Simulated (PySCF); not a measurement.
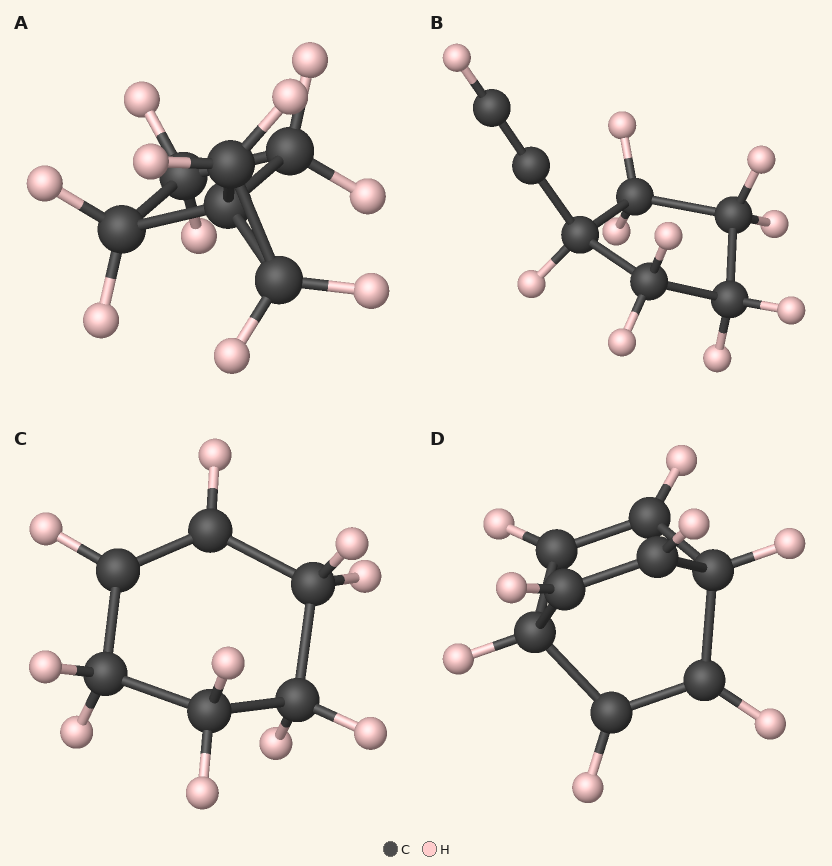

Simulated data, not a measurement (program: PySCF).

Q: Match each picture to its SMILES.
(1) C1CC2(C1)CC2
(2) C1=CCCCC1
(3) C#CC1CCCC1
(4) C1=CC2C=CC1C=C2

A: A is (1), B is (3), C is (2), D is (4).

Timing: 4 timed runs behind this (inputs of 16 to 17 atoms) took 42 to 70 s of wall time each, on one thread (processor not recorded).
